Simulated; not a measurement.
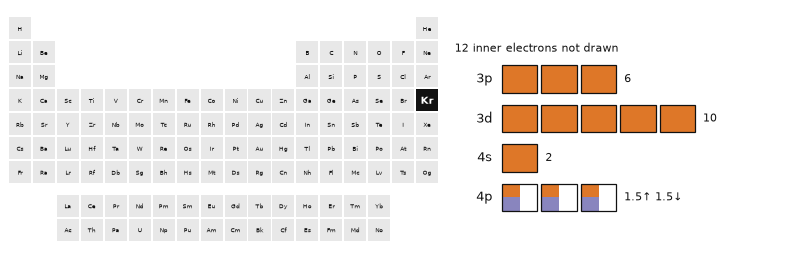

Fig. 1: Left, the place of krypton in the periodic table; right, the outer shells as the input fills them: a box for each of the 2l + 1 orbitals, shaded by the share of the shell that is filled, up spin in the upper half and down spin in the lower, with the electron count at the right.

## Kr³⁺: atomic calculation

System: the krypton ion Kr³⁺ in the configuration [Ar] 3d10 4s2 4p3 (both spins equally filled).
Method: non-relativistic Kohn-Sham, BLYP, spin-polarised, spherical densities, point nucleus (the in-house radial solver).

**Key numbers**

| quantity | value |
| --- | --- |
| outcome | converged |
| total energy | −2751.0562 hartree |
| kinetic energy | 2749.6748 hartree |
| electron–nucleus energy | −6528.2137 hartree |
| Hartree energy | 1121.8404 hartree |
| exchange–correlation energy | −94.357734 hartree |
| radius at density 0.001 e/bohr³ | 3.29 bohr |
| SCF iterations | 15 |
| hardware | 1 CPU thread, shared host |

**Input**
```
Z 36
configuration [Ar] 3d10 4s2 4p1.5 4p1.5
relativity non-relativistic
functional b88,lyp
spin polarised
nucleus point
```

Energies in input and log are in hartree, lengths in bohr.

**Log**
```
1s      1   1.0000        -512.42281111
2s      1   1.0000         -67.88064277
2p      1   3.0000         -61.56225833
3s      1   1.0000         -10.81221165
3p      1   3.0000          -8.56613320
3d      1   5.0000          -4.53469189
4s      1   1.0000          -2.12453198
4p      1   1.5000          -1.58388997
1s      2   1.0000        -512.42281111
2s      2   1.0000         -67.88064277
2p      2   3.0000         -61.56225833
3s      2   1.0000         -10.81221165
3p      2   3.0000          -8.56613320
3d      2   5.0000          -4.53469189
4s      2   1.0000          -2.12453198
4p      2   1.5000          -1.58388997
Etot -2751.056170161187
Ekin 2749.674847446099
Encl -6528.213659441794
Eh 1121.8403761789405
Exc -94.3577343444322
err 1.6907754387345321e-09
it 15
```

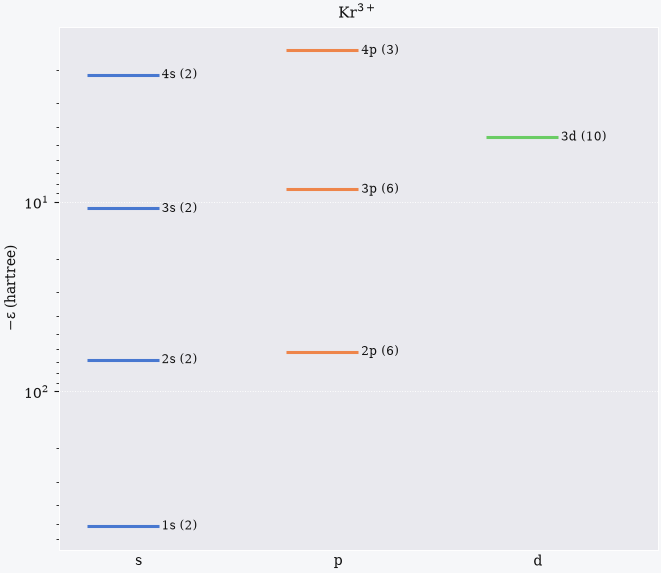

Fig. 2: All occupied levels, on a logarithmic scale of binding energy, are drawn (occupations in brackets). The highest occupied level is 4p at −1.58 hartree. The highest 4 occupied levels, from the top down, are 4p (−1.58 hartree), 4s (−2.12 hartree), 3d (−4.53 hartree), 3p (−8.57 hartree).

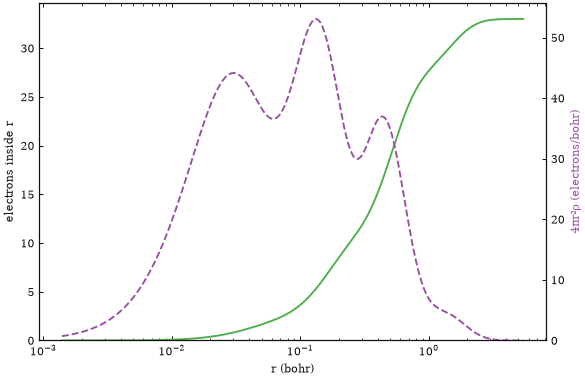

Fig. 3: The number of electrons inside radius r (solid) and the radial density 4πr²ρ (dashed). The count levels off at 33 electrons. Half of them lie within 0.437 bohr, 90 % within 1.37 bohr and 99 % within 2.54 bohr. The radial density has minima at 0.0618 and 0.278 bohr, where the count stands at 2.1 and 11.1; these part the shells that the density resolves.

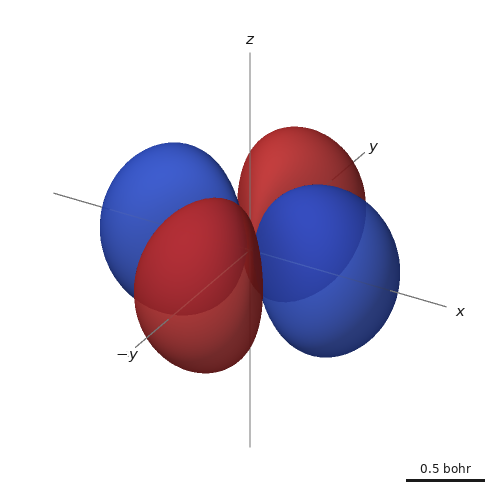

Fig. 4: One occupied orbital is shown. The surface of constant |ψ| that holds about 90 % of the electron is drawn, blue where ψ is positive and red where it is negative. The radial function comes from the spherical calculation and is multiplied by a real spherical harmonic; the overall sign is chosen so that the largest lobe of P(r) is positive. It is 3d(x²−y²). It has two nodal planes at 45° to x and y and no radial node. The maximum of P² lies at 0.410 bohr, ⟨r⟩ = 0.552 bohr, 90 % of the charge lies within 0.902 bohr, and the eigenvalue is −123.4 eV, with 10 electrons in the shell.

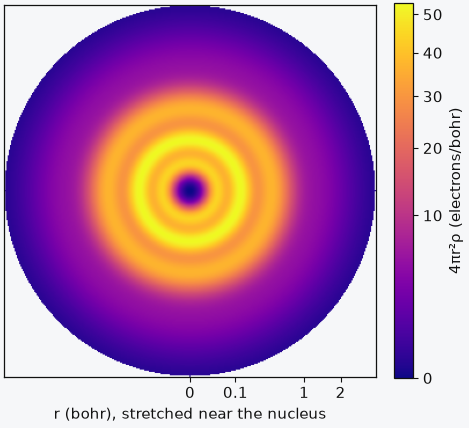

Fig. 5: The radial density 4πr²ρ as a disc about the nucleus, with the radius drawn as r to the power 0.4. There are 3 maxima, at r = 0.0303, 0.132 and 0.432 bohr, parted by minima at 0.0618 and 0.278 bohr, inside which lie 2.1 and 11.1 electrons. The configuration has 4 principal shells, so not every shell has a maximum of its own.

Cost: the run behind this needed 0.21 s on one thread (processor not recorded).
